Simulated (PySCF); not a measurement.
Run report: C4H6N2OSe, NMR shielding calculation

System: C4H6N2OSe, SMILES CCOc1cn[se]n1.
Method: GIAO PBE0/pcSseg-1 NMR shielding, non-relativistic, gas phase (PySCF 2.14.0).

The geometry comes from this level: GFN2-xTB. Figures and captions count atoms from 1; the log counts them from 0 in places.

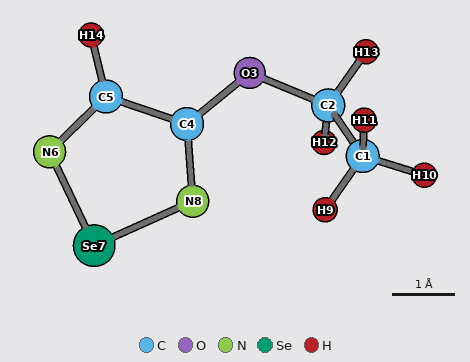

The input geometry (ball-and-stick view, seen on its broad side; atoms are numbered from 1 in the order of the input).

Summary:

```tsv
quantity	value
outcome	converged
total energy	−2741.319416 hartree
HOMO	−6.89 eV
LUMO	−1.41 eV
dipole moment	1.81 D
isotropic shielding, C	16.9 to 171.5 ppm
isotropic shielding, O	186.0 ppm
isotropic shielding, N	−171.1 to −65.7 ppm
isotropic shielding, Se	498.9 ppm
isotropic shielding, H	23.5 to 30.7 ppm
hardware	1 CPU thread, shared host
wall time	61 s
peak memory	0.78 GiB
```

Spin–orbit coupling is left out, which matters for the heavy atoms.

Input:
```
{"job": {"kind": "nmr", "xc": "PBE0", "basis": "pcSseg-1"}, "charge": 0, "multiplicity": 1}
C      1.916328    -0.572127     0.676479
C      1.298046     0.470944    -0.243767
O      0.100788     1.024565     0.297077
C     -0.991705     0.272433     0.242703
C     -2.237089     0.750128     0.767077
N     -3.238336    -0.066643     0.637956
Se    -2.694105    -1.543920    -0.172308
N     -1.038427    -0.923668    -0.291172
H      1.252572    -1.427632     0.769095
H      2.863541    -0.904242     0.262304
H      2.088673    -0.148618     1.662822
H      1.080010     0.029769    -1.222240
H      1.963586     1.328807    -0.364681
H     -2.364560     1.709731     1.236515
```

The first line tells a small driver script what to run in PySCF; the rest is the geometry in Å.

Command:
```bash
OMP_NUM_THREADS=1 python <driver script> task.json out
```

What the program printed:
```
coarse grid: 58304 points
cycle   1  E = -2741.2352142676  dE =  4.482e-01  |g| = 9.134e-01  |ddm| = 3.778e+00
cycle   2  E = -2741.1624224061  dE =  7.279e-02  |g| = 9.977e-01  |ddm| = 1.113e+00
cycle   3  E = -2741.3088630454  dE = -1.464e-01  |g| = 2.261e-01  |ddm| = 8.163e-01
cycle   4  E = -2741.3168936330  dE = -8.031e-03  |g| = 1.064e-01  |ddm| = 2.392e-01
cycle   5  E = -2741.3191542344  dE = -2.261e-03  |g| = 3.459e-02  |ddm| = 9.773e-02
cycle   6  E = -2741.3193973988  dE = -2.432e-04  |g| = 7.421e-03  |ddm| = 2.971e-02
cycle   7  E = -2741.3194076744  dE = -1.028e-05  |g| = 3.900e-03  |ddm| = 8.801e-03
cycle   8  E = -2741.3194107700  dE = -3.096e-06  |g| = 9.878e-04  |ddm| = 3.582e-03
final grid: 123336 points
cycle   9  E = -2741.3194152516  dE =  5.063e-07  |g| = 1.811e-03  |ddm| = 2.551e-03
cycle  10  E = -2741.3194129256  dE =  2.326e-06  |g| = 3.635e-03  |ddm| = 4.330e-03
cycle  11  E = -2741.3194160182  dE = -3.093e-06  |g| = 2.442e-04  |ddm| = 2.951e-03
cycle  12  E = -2741.3194160316  dE = -1.336e-08  |g| = 5.590e-05  |ddm| = 2.240e-04
cycle  13  E = -2741.3194160323  dE = -6.562e-10  |g| = 1.357e-05  |ddm| = 4.846e-05
```

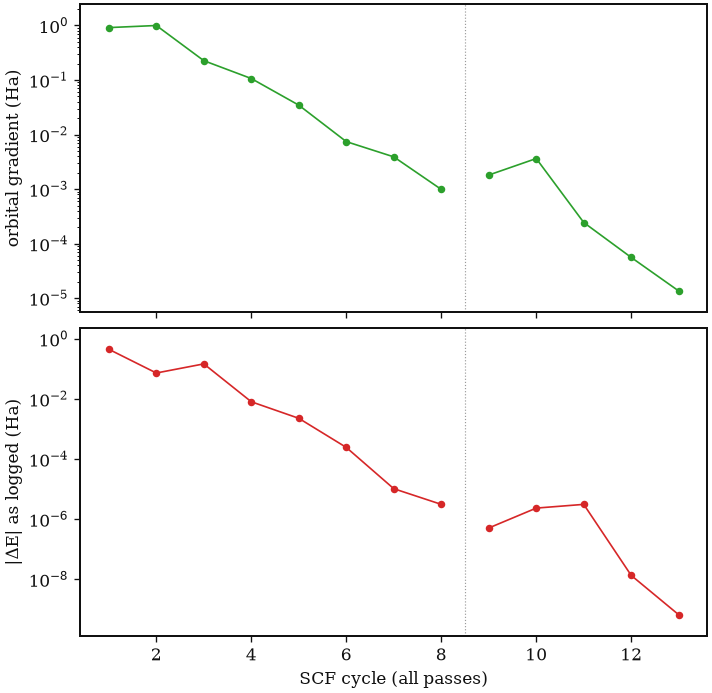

Convergence of the self-consistent field: orbital gradient and size of the energy change against the SCF cycle. The dotted line marks the change from a coarse to the final integration grid. The first 8 cycles use a coarse grid, the final grid takes over at cycle 9, and the field converges after 13 cycles in all.

```
converged SCF energy = -2741.3194160323

GIAO shielding tensors (ppm)
atom      isotropic    diamagn.    paramagn.     s11        s22        s33       span
  0 C      171.463     249.085     -77.622    151.694    176.061    186.634     34.940
  1 C      118.618     245.578    -126.960     83.108    107.486    165.259     82.151
  2 O      185.967     398.928    -212.961     49.406    220.129    288.365    238.959
  3 C       16.885     249.382    -232.497    -51.060     42.487     59.229    110.289
  4 C       38.805     249.649    -210.843    -39.521     38.337    117.600    157.122
  5 N     -171.071     331.638    -502.710   -495.688   -224.599    207.072    702.760
  6 Se     498.855    2997.403   -2498.548   -101.526    638.168    959.922   1061.448
  7 N      -65.732     328.000    -393.732   -302.533    -97.661    202.998    505.531
  8 H       29.170      30.891      -1.721     23.010     30.959     33.542     10.532
  9 H       30.743      28.524       2.219     27.018     27.293     37.920     10.902
 10 H       30.490      29.666       0.824     26.584     28.252     36.634     10.050
 11 H       26.529      31.144      -4.615     23.312     25.797     30.478      7.166
 12 H       27.247      29.622      -2.375     21.981     27.131     32.629     10.648
 13 H       23.499      28.389      -4.890     20.161     24.646     25.689      5.528
```

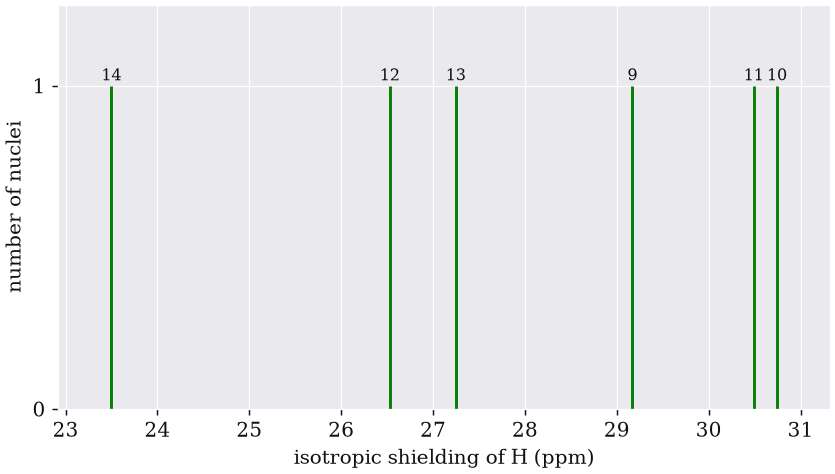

Isotropic shieldings of the hydrogen nuclei in this fixed geometry, labelled by atom number; shielding grows to the right, so chemical shift grows to the left. The least shielded is H14 (23.5 ppm), the most shielded H10 (30.7 ppm).

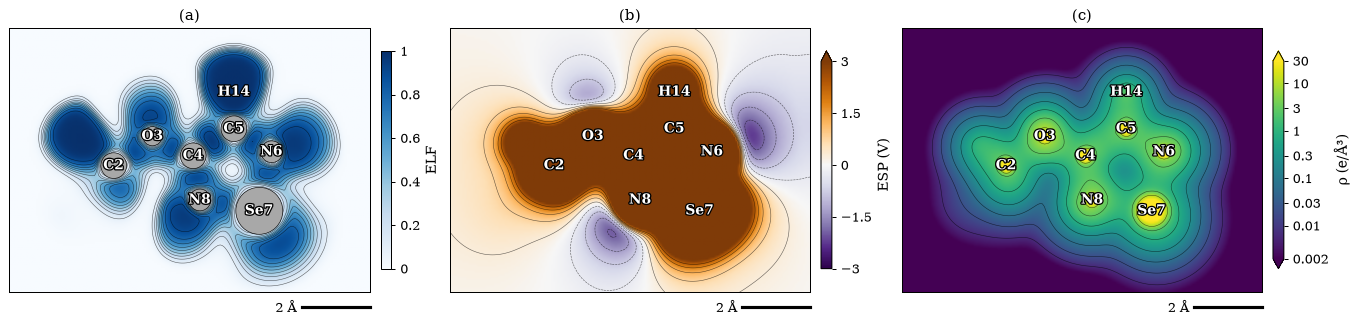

(a) electron localisation function; (b) molecular electrostatic potential; (c) total electron density on the plane of atoms C5, N6 and Se7. Grey discs, where drawn, cover atomic cores. Atoms in the plane: C, O, N, Se and H. C–O (1.33 Å): ρ is about 2.5 e/Å³ halfway; the ELF peaks at about 0.90 between the atoms, which marks a polar covalent bond. Se–N (1.77 Å): ρ is about 1.3 e/Å³ halfway; the ELF peaks at about 0.85 between the atoms, which marks a shared electron pair. C–H (1.08 Å): ρ at the midpoint is about 2.1 e/Å³; the ELF climbs to about 1 towards the hydrogen, as it does in any bond to H; a covalent bond by its length.

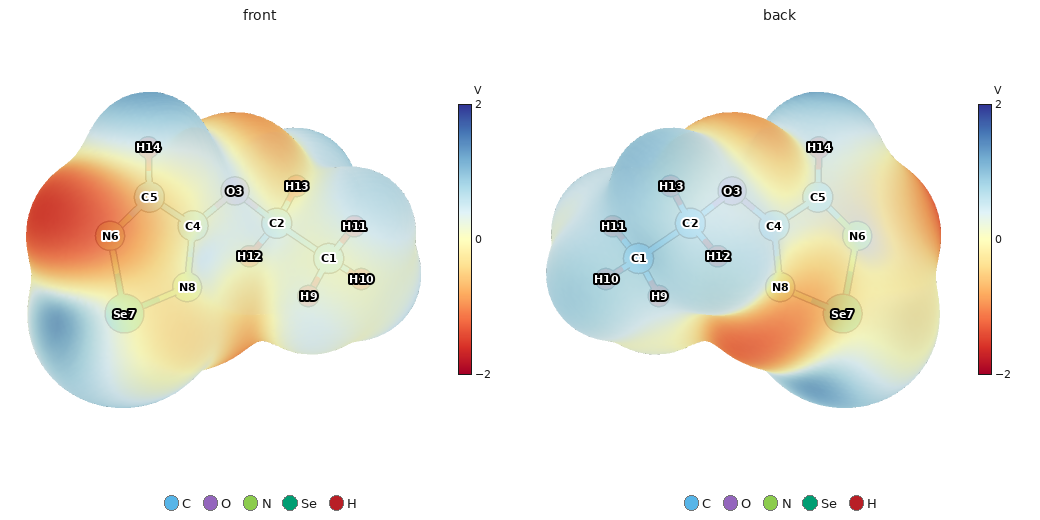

The electrostatic potential painted on the density surface at 0.002 e/bohr³, seen at a tilt and from behind; red is negative and blue positive. Its dipole moment is 1.81 D.

Hardware used: one thread of Arm Neoverse N1. The machine was shared with other jobs.
